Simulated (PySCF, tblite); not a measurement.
**C6H14BNSe: geometry, infrared bands and NMR shifts**

Aim: predict the infrared bands and NMR shifts of C6H14BNSe (`CN(C)B1CC[Se]CC1`).

The runs use tblite 0.8.0 and PySCF 2.14.0, with density-fitted response routines of our own; the level of theory stands in each step. All values are computed, except where a source is named. Atoms are numbered from 0 throughout.

### Step 1. The starting structure

23 atoms, charge 0, multiplicity 1; geometry from: force field or distance geometry start.

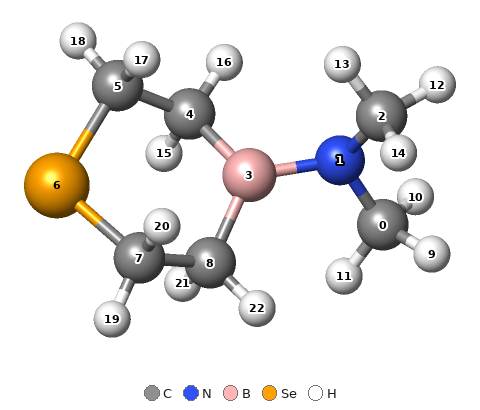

As it starts; carbon grey, nitrogen blue, boron pink, selenium orange, hydrogen white, atoms numbered.

### Step 2. Optimising the geometry with GFN2-xTB

The job: settings as JSON, then the geometry in Å.

```
{"job": {"kind": "relax", "xc": "GFN2-xTB", "basis": "xTB"}, "charge": 0, "multiplicity": 1}
C     -2.243800    -0.510200    -0.925000
N     -1.474700    -0.233800     0.225400
C     -2.028300     0.624300     1.211300
B      0.006500    -0.092400     0.002100
C      0.892000    -1.241600     0.704300
C      2.142700    -0.693600     1.319500
Se     3.160800     0.120700    -0.144700
C      1.904000     1.327700    -1.016400
C      0.657800     0.514300    -1.310500
H     -2.970300     0.309100    -1.187000
H     -2.861500    -1.423100    -0.699700
H     -1.666400    -0.694800    -1.846800
H     -2.972200     0.149500     1.615300
H     -1.350500     0.693100     2.090400
H     -2.212200     1.676200     0.881700
H      1.211300    -1.892700    -0.141200
H      0.292500    -1.834100     1.413400
H      1.859200     0.150900     1.993300
H      2.728900    -1.461800     1.855000
H      2.355900     1.748700    -1.935400
H      1.643300     2.100200    -0.272200
H      0.995100    -0.366500    -1.901800
H     -0.074800     1.056800    -1.921100
```

Launch:

```bash
$ OMP_NUM_THREADS=1 python probes_run.py task.json out
```

This one command runs all jobs of the session in turn.

Log:

```text
step      E/eV     max force
  0    -742.26735    3.011
  1    -742.58383    1.363
  2    -742.71580    1.024
  3    -742.83346    0.649
  4    -742.88630    0.546
  5    -742.92556    0.487
  6    -742.96660    0.531
  7    -743.00525    0.405
  8    -743.03964    0.480
  9    -743.07352    0.409
 10    -743.10182    0.381
 11    -743.12687    0.327
 12    -743.15188    0.391
 13    -743.17652    0.310
 14    -743.20089    0.419
 15    -743.22425    0.331
 16    -743.24768    0.392
 17    -743.27517    0.445
 18    -743.30845    0.529
 19    -743.34467    0.610
 20    -743.37954    0.442
 21    -743.41105    0.373
 22    -743.44068    0.367
 23    -743.47259    0.505
 24    -743.50424    0.450
 25    -743.53069    0.291
 26    -743.55431    0.308
 27    -743.57679    0.314
 28    -743.59697    0.340
 29    -743.61202    0.354
 30    -743.62690    0.272
 31    -743.64083    0.314
 32    -743.66289    0.267
 33    -743.67128    0.196
 34    -743.68085    0.205
 35    -743.68679    0.176
 36    -743.69557    0.205
 37    -743.70446    0.219
 38    -743.71378    0.218
 39    -743.72323    0.202
 40    -743.73506    0.234
 41    -743.75011    0.364
 42    -743.76687    0.349
 43    -743.78101    0.235
 44    -743.79235    0.251
 45    -743.80213    0.256
 46    -743.81080    0.322
 47    -743.81888    0.196
 48    -743.82724    0.143
 49    -743.83021    0.135
 50    -743.83420    0.142
 51    -743.83754    0.117
 52    -743.84137    0.126
 53    -743.84470    0.113
 54    -743.84761    0.134
 55    -743.85036    0.131
 56    -743.85353    0.132
 57    -743.85647    0.119
 58    -743.85876    0.091
 59    -743.86032    0.087
 60    -743.86179    0.094
 61    -743.86345    0.084
 62    -743.86508    0.087
 63    -743.86642    0.087
 64    -743.86756    0.070
 65    -743.86860    0.065
 66    -743.86954    0.064
 67    -743.87038    0.062
 68    -743.87131    0.069
 69    -743.87249    0.075
 70    -743.87380    0.088
 71    -743.87486    0.079
 72    -743.87560    0.066
 73    -743.87617    0.053
 74    -743.87673    0.058
 75    -743.87725    0.064
 76    -743.87768    0.043
 77    -743.87804    0.044
 78    -743.87839    0.051
 79    -743.87878    0.053
 80    -743.87922    0.057
 81    -743.87971    0.051
 82    -743.88015    0.047
 83    -743.88050    0.044
 84    -743.88076    0.038
 85    -743.88099    0.038
 86    -743.88120    0.033
 87    -743.88138    0.030
 88    -743.88151    0.021
 89    -743.88160    0.019
 90    -743.88170    0.023
 91    -743.88181    0.024
 92    -743.88192    0.025
 93    -743.88204    0.020
 94    -743.88217    0.032
 95    -743.88232    0.036
 96    -743.88249    0.029
 97    -743.88265    0.026
 98    -743.88278    0.027
 99    -743.88288    0.025
100    -743.88300    0.025
101    -743.88313    0.023
102    -743.88326    0.021
103    -743.88341    0.026
104    -743.88357    0.029
105    -743.88376    0.037
106    -743.88397    0.035
107    -743.88419    0.034
108    -743.88442    0.033
109    -743.88467    0.036
110    -743.88495    0.042
111    -743.88523    0.042
112    -743.88542    0.033
113    -743.88559    0.037
114    -743.88573    0.030
115    -743.88591    0.024
116    -743.88603    0.023
117    -743.88624    0.031
118    -743.88648    0.034
119    -743.88684    0.035
120    -743.88732    0.040
121    -743.88775    0.055
122    -743.88780    0.077
123    -743.88864    0.066
124    -743.88908    0.040
125    -743.88966    0.053
126    -743.89009    0.042
127    -743.89035    0.064
128    -743.89069    0.036
129    -743.89088    0.025
130    -743.89105    0.023
131    -743.89109    0.014
132    -743.89112    0.011
133    -743.89116    0.011
134    -743.89118    0.012
135    -743.89121    0.011
136    -743.89123    0.013
137    -743.89126    0.014
138    -743.89130    0.014
139    -743.89135    0.017
140    -743.89140    0.016
141    -743.89145    0.016
142    -743.89153    0.021
143    -743.89162    0.024
144    -743.89169    0.028
145    -743.89180    0.020
146    -743.89189    0.023
147    -743.89197    0.022
148    -743.89204    0.021
149    -743.89210    0.017
150    -743.89215    0.016
151    -743.89218    0.013
152    -743.89222    0.015
153    -743.89227    0.014
154    -743.89230    0.022
155    -743.89234    0.013
156    -743.89237    0.010
157    -743.89241    0.014
158    -743.89246    0.015
159    -743.89251    0.014
160    -743.89255    0.013
161    -743.89259    0.015
162    -743.89265    0.020
163    -743.89272    0.016
164    -743.89280    0.022
165    -743.89290    0.027
166    -743.89298    0.031
167    -743.89309    0.034
168    -743.89321    0.024
169    -743.89332    0.026
170    -743.89339    0.033
171    -743.89349    0.029
172    -743.89357    0.021
173    -743.89364    0.013
174    -743.89366    0.012
175    -743.89369    0.009
```

The steps of the relaxation: (not every step is listed)

```
step  energy from step 0 (eV)  largest force (eV/Å)
   0                   0.0000                3.0110
   1                  -0.3165                1.3631
   2                  -0.4484                1.0242
   3                  -0.5661                0.6494
   4                  -0.6190                0.5461
   5                  -0.6582                0.4871
   6                  -0.6993                0.5315
   7                  -0.7379                0.4051
   8                  -0.7723                0.4800
  24                  -1.2369                0.4505
  40                  -1.4677                0.2340
  56                  -1.5862                0.1318
  72                  -1.6082                0.0656
  88                  -1.6142                0.0207
 104                  -1.6162                0.0286
 120                  -1.6200                0.0400
 136                  -1.6239                0.0135
 152                  -1.6249                0.0150
 168                  -1.6259                0.0240
 170                  -1.6260                0.0331
 171                  -1.6261                0.0291
 172                  -1.6262                0.0209
 173                  -1.6263                0.0130
 174                  -1.6263                0.0123
 175                  -1.6263                0.0093
```

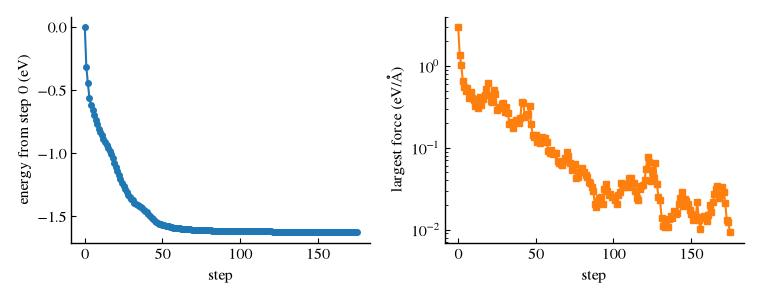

Energy and largest force along the relaxation.

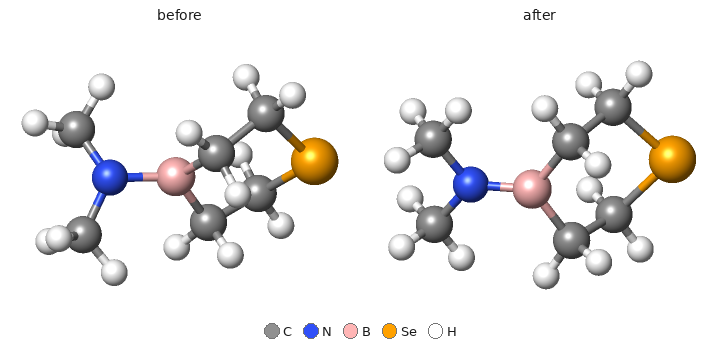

The geometry before (left) and after (right).

Close pairs (by a distance rule), those that changed most:

```csv
bond,before (Å),after (Å),change (Å)
N1–B3,1.505,1.386,-0.118
C0–N1,1.411,1.449,+0.038
C2–H12,1.131,1.094,-0.037
C0–H9,1.126,1.094,-0.031
C4–C5,1.498,1.528,+0.031
C0–H10,1.125,1.095,-0.030
N1–C2,1.419,1.449,+0.029
C2–H13,1.112,1.084,-0.028
```

The final coordinates are the input of the step that follows.

### Step 3. Vibrational analysis with GFN2-xTB

The job: settings as JSON, then the geometry in Å.

```
{"job": {"kind": "ir", "xc": "GFN2-xTB", "basis": "xTB"}, "charge": 0, "multiplicity": 1}
C     -2.224727     0.550562    -0.899358
N     -1.352062    -0.089023     0.064291
C     -2.089458    -0.331806     1.287695
B     -0.021607    -0.414077    -0.149952
C      0.920937    -1.047397     0.980836
C      2.026908    -0.071528     1.381543
Se     3.243002     0.336781    -0.109301
C      1.833323     0.934806    -1.343379
C      0.743567    -0.120356    -1.527082
H     -2.630568     1.476699    -0.480581
H     -3.064416    -0.106768    -1.146415
H     -1.691443     0.790169    -1.812319
H     -2.991526    -0.912285     1.072307
H     -1.491168    -0.881484     2.005453
H     -2.396185     0.616349     1.740565
H      1.396616    -1.954833     0.597550
H      0.408341    -1.340553     1.899689
H      1.611917     0.878831     1.725644
H      2.663881    -0.482857     2.168257
H      2.345763     1.156155    -2.282587
H      1.425017     1.863922    -0.938594
H      1.223496    -1.039501    -1.876482
H      0.105639     0.215179    -2.347702
```

Log:

```text
mode    cm-1     km/mol
  1      28.4      0.19
  2      51.1      0.01
  3     127.6      0.37
  4     131.6      0.27
  5     144.5      0.76
  6     173.6      1.64
  7     232.5      0.16
  8     292.0      1.61
  9     332.4      1.75
 10     338.5      0.88
 11     389.9      2.46
 12     413.2      0.27
 13     434.3      2.92
 14     539.2      3.74
 15     546.5     13.14
 16     569.1     14.09
 17     657.5     17.25
 18     741.9      0.24
 19     841.8     15.09
 20     851.9      1.82
 21     880.4     26.60
 22     970.0      2.49
 23    1002.9      9.93
 24    1038.3     15.35
 25    1043.5      1.97
 26    1061.3      4.01
 27    1087.6     12.15
 28    1088.0      3.04
 29    1092.4     10.40
 30    1138.2      3.96
 31    1150.1     50.31
 32    1153.2     15.43
 33    1170.9     78.65
 34    1201.7     32.35
 35    1241.4     26.69
 36    1249.7     53.12
 37    1289.9     13.53
 38    1296.3      7.89
 39    1412.1      0.20
 40    1418.4     15.66
 41    1437.5      1.32
 42    1441.7      0.51
 43    1466.1     73.31
 44    1471.7     29.08
 45    1481.3      4.42
 46    1484.1      5.67
 47    1496.6      7.18
 48    1500.5     15.74
 49    1525.8    115.19
 50    2931.8     67.01
 51    2934.2      5.91
 52    2934.8      8.26
 53    2938.6     30.91
 54    2946.3      7.68
 55    2949.8     60.56
 56    2950.8     52.22
 57    2953.2     51.10
 58    2954.1     22.42
 59    2961.4    132.95
 60    2970.8     82.24
 61    2972.3     38.77
 62    3075.3      3.94
 63    3076.5     34.09
```

Which atoms move in the most intense modes:

| cm⁻¹ | km/mol | atoms |
| --- | --- | --- |
| 1171 | 78.7 | H18 15 %, H19 13 %, B3 11 % |
| 1250 | 53.1 | H17 22 %, H20 16 % |
| 1466 | 73.3 | H10 20 %, H14 20 %, B3 13 %, N1 13 % |
| 1526 | 115.2 | N1 24 %, B3 16 %, H9 11 %, H12 11 % |
| 2932 | 67.0 | H10 41 %, H9 30 %, H14 13 % |
| 2950 | 60.6 | H18 54 %, H21 12 % |
| 2961 | 132.9 | H12 39 %, H14 22 %, H9 19 %, H10 14 % |
| 2971 | 82.2 | H22 38 %, H16 21 %, H21 20 %, H15 12 % |

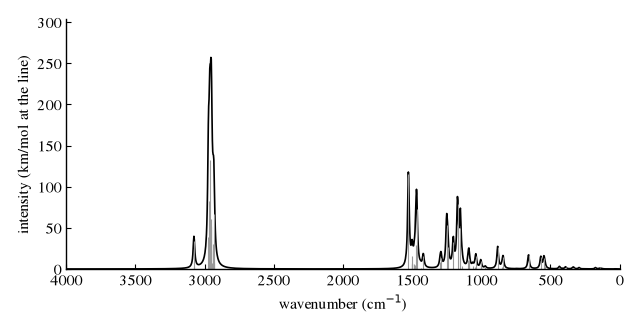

The infrared spectrum from these modes, unscaled. Lines are broadened to a width of 14 cm⁻¹ (Lorentzian).

### Step 4. NMR shieldings: PBE0/pcSseg-1

Settings changed since step 3:

```diff
@@ -1,2 +1,2 @@
-{"job": {"kind": "ir", "xc": "GFN2-xTB", "basis": "xTB"}, "charge": 0, "multiplicity": 1}
+{"job": {"kind": "nmr", "xc": "PBE0", "basis": "pcSseg-1"}, "charge": 0, "multiplicity": 1}
 C     -2.224727     0.550562    -0.899358
```

Method: GIAO PBE0/pcSseg-1 NMR shielding, non-relativistic, gas phase.

Log:

```text
coarse grid: 83320 points
cycle   1  E = -2717.2360973724  dE = -6.749e-02  |g| = 7.764e-01  |ddm| = 4.297e+00
cycle   2  E = -2717.2306907783  dE =  5.407e-03  |g| = 6.023e-01  |ddm| = 9.216e-01
cycle   3  E = -2717.2906424246  dE = -5.995e-02  |g| = 1.725e-01  |ddm| = 6.627e-01
cycle   4  E = -2717.2980208783  dE = -7.378e-03  |g| = 4.214e-02  |ddm| = 2.217e-01
cycle   5  E = -2717.2984698774  dE = -4.490e-04  |g| = 1.240e-02  |ddm| = 4.686e-02
cycle   6  E = -2717.2985038140  dE = -3.394e-05  |g| = 2.664e-03  |ddm| = 1.132e-02
cycle   7  E = -2717.2985049285  dE = -1.114e-06  |g| = 1.198e-03  |ddm| = 2.283e-03
final grid: 177736 points
cycle   8  E = -2717.2985521276  dE =  2.274e-07  |g| = 1.795e-03  |ddm| = 3.568e-03
cycle   9  E = -2717.2985510603  dE =  1.067e-06  |g| = 2.882e-03  |ddm| = 3.029e-03
cycle  10  E = -2717.2985527956  dE = -1.735e-06  |g| = 1.521e-04  |ddm| = 1.882e-03
cycle  11  E = -2717.2985528010  dE = -5.401e-09  |g| = 1.383e-05  |ddm| = 1.261e-04
cycle  12  E = -2717.2985528010  dE = -3.638e-11  |g| = 7.536e-06  |ddm| = 2.398e-05
converged SCF energy = -2717.2985528010

GIAO shielding tensors (ppm)
atom      isotropic    diamagn.    paramagn.     s11        s22        s33       span
  0 C      145.246     245.510    -100.265    123.627    128.904    183.206     59.579
  1 N      148.710     322.550    -173.840     46.916    181.151    218.064    171.147
  2 C      145.344     245.420    -100.076    123.733    128.881    183.417     59.684
  3 B       59.460     191.711    -132.250     32.695     34.028    111.657     78.962
  4 C      162.699     251.654     -88.956    147.625    165.613    174.858     27.234
  5 C      151.161     245.599     -94.438    128.500    156.539    168.443     39.943
  6 Se    1536.362    2996.811   -1460.449   1182.554   1574.490   1852.042    669.489
  7 C      151.231     245.548     -94.317    128.692    156.618    168.382     39.690
  8 C      162.681     251.633     -88.952    147.507    165.594    174.942     27.435
  9 H       29.139      29.430      -0.291     25.645     26.456     35.315      9.670
 10 H       29.095      28.721       0.374     25.174     26.297     35.812     10.638
 11 H       27.914      31.189      -3.275     21.912     30.109     31.723      9.811
 12 H       29.196      28.636       0.560     25.278     26.513     35.796     10.518
 13 H       27.929      31.054      -3.125     21.947     30.003     31.837      9.890
 14 H       29.049      29.472      -0.422     25.293     26.516     35.339     10.045
 15 H       30.466      31.822      -1.356     26.607     29.575     35.217      8.610
 16 H       30.063      33.288      -3.225     25.088     28.334     36.768     11.680
 17 H       28.843      30.181      -1.337     22.803     28.846     34.882     12.079
 18 H       29.052      28.872       0.180     22.181     27.558     37.415     15.234
 19 H       29.066      28.855       0.211     22.224     27.539     37.435     15.211
 20 H       28.837      30.150      -1.313     22.825     28.828     34.859     12.034
 21 H       30.468      31.819      -1.351     26.614     29.611     35.179      8.565
 22 H       30.057      33.252      -3.195     25.192     28.300     36.679     11.487
```

It took 57 s on 1 thread of Arm Neoverse V2, shared host; peak memory 1.2 GiB.

Shifts follow as δ = σ(reference) − σ, with reference shieldings (ppm) from runs at the same level and on the same kind of geometry: 1H TMS 31.72, 13C TMS 186.9, 15N NH3 267.7, 11B BF3·OEt2 100.1, 77Se Me2Se 1758. The references are single molecules in the gas phase, so shifts against H2O, NH3, PH3, H3PO4 or CFCl3 are not on the usual liquid scales and can be off by tens of ppm. Atoms listed in one row are averaged.

| atoms | environment | σ (ppm) | δ (ppm) |
| --- | --- | --- | --- |
| C0, C2 | methyl carbon bonded to N | 145.3 | 41.6 |
| C5, C7 | sp3 CH2 bonded to Se | 151.2 | 35.7 |
| C4, C8 | sp3 CH2 bonded to B | 162.7 | 24.2 |
| H9, H10, H11, H12, H13, H14 | hydrogen on a methyl carbon bonded to N | 28.72 | 3.00 |
| H17, H18, H19, H20 | hydrogen on an sp3 CH2 bonded to Se | 28.95 | 2.77 |
| H15, H16, H21, H22 | hydrogen on an sp3 CH2 bonded to B | 30.26 | 1.45 |
| N1 | nitrogen bonded to 2 C, B | 148.7 | 119.0 |
| B3 | boron bonded to 2 C, N, in a 6-membered ring | 59.5 | 40.6 |
| Se6 | selenium bonded to 2 C, in a 6-membered ring | 1536 | 222 |

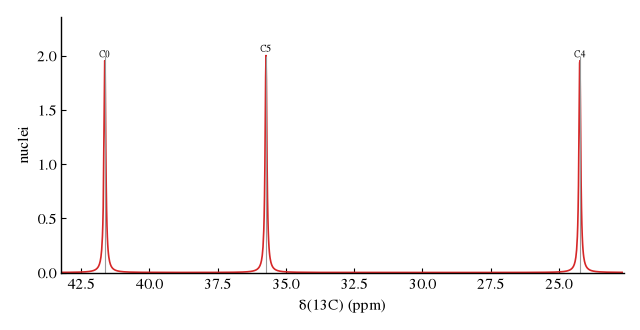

13C lines at the computed shifts, without couplings. Lines are broadened to a width of 0.08 ppm (Lorentzian).

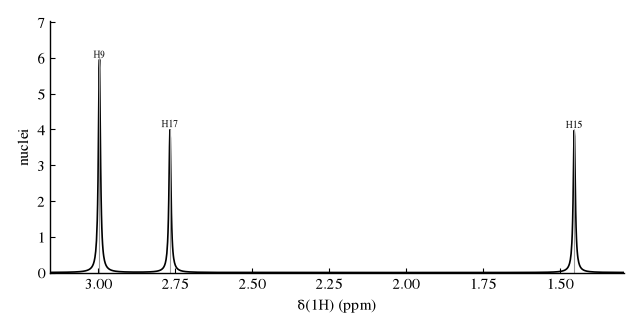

1H lines at the computed shifts, without couplings. Lines are broadened to a width of 0.01 ppm (Lorentzian).

Charges from the same density, by scheme (e):

| atoms | Mulliken | IAO | Hirshfeld | ESP fit |
| --- | --- | --- | --- | --- |
| C0, C2 | -0.09 | -0.30 | -0.06 | -0.47 |
| N1 | -0.63 | -0.19 | -0.10 | 0.18 |
| B3 | 0.63 | 0.23 | 0.16 | -0.07 |
| C4, C8 | -0.43 | -0.40 | -0.15 | 0.09 |
| C5, C7 | -0.30 | -0.35 | -0.08 | -0.28 |
| Se6 | -0.13 | 0.09 | 0.01 | -0.21 |

Hirshfeld charges:

C0 -0.06; N1 -0.10; C2 -0.06; B3 0.16; C4 -0.15; C5 -0.08; Se6 0.01; C7 -0.08; C8 -0.15; H9 0.04; H10 0.04; H11 0.05; H12 0.04; H13 0.05; H14 0.04; H15 0.03; H16 0.03; H17 0.03; H18 0.04; H19 0.04; H20 0.03; H21 0.03; H22 0.03

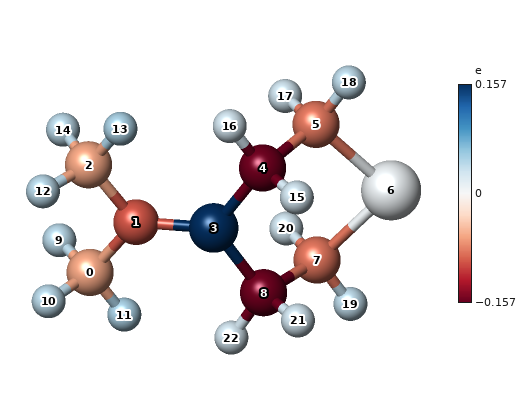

Hirshfeld charges, as colours on the atoms.

Mayer bond orders: C0–N1 0.97, N1–C2 0.97, N1–B3 1.27, B3–C4 0.94, C4–C5 1.01, C5–Se6 1.03, Se6–C7 1.03, C7–C8 1.01, C8–B3 0.94.

Ring of atoms B3, C4, C5, Se6, C7, C8: NICS(0) -2.4, NICS(1) -2.0, NICS(1)zz 4.7 ppm (means of both faces).

### Step 5. Outcome

```
                                                               quantity                  value
                              strongest single infrared mode (GFN2-xTB)  2961 cm⁻¹, 133 km/mol
                                           zero-point energy (GFN2-xTB)         122.5 kcal/mol
13C shifts against TMS (PBE0/pcSseg-1, means over atoms taken as alike)   41.6, 35.7, 24.2 ppm
 1H shifts against TMS (PBE0/pcSseg-1, means over atoms taken as alike)   3.00, 2.77, 1.45 ppm
                                 15N shifts against NH3 (PBE0/pcSseg-1)              119.0 ppm
                            11B shifts against BF3·OEt2 (PBE0/pcSseg-1)               40.6 ppm
                              77Se shifts against Me2Se (PBE0/pcSseg-1)                222 ppm
```

Over 175 steps the energy fell by 1.626 eV; of the close pairs, N1–B3 changed most, 1.505 to 1.386 Å. All 63 modes are real, so the xTB geometry is a minimum. The strongest single mode, at 2961 cm⁻¹, is spread over several atoms, H12, H14, H9, H10 among them. GFN2-xTB is a fitted tight-binding method: band positions and strengths are rough. Its intensities can rank the bands wrongly. C0, C2 (mean) (methyl carbon bonded to N) lies farthest downfield among carbon, at 41.6 ppm; deshielded by the electronegative neighbour. The most deshielded hydrogen is H9, H10, H11, H12, H13, H14 (mean) (hydrogen on a methyl carbon bonded to N), at 3.00 ppm: its carbon carries N, which withdraws density. At PBE0/pcSseg-1: Shielding is most anisotropic at Se6 (span 669 ppm, paramagnetic term -1460 ppm). Spin-orbit coupling is left out, which matters for shieldings and couplings at and beside the heavy atoms.
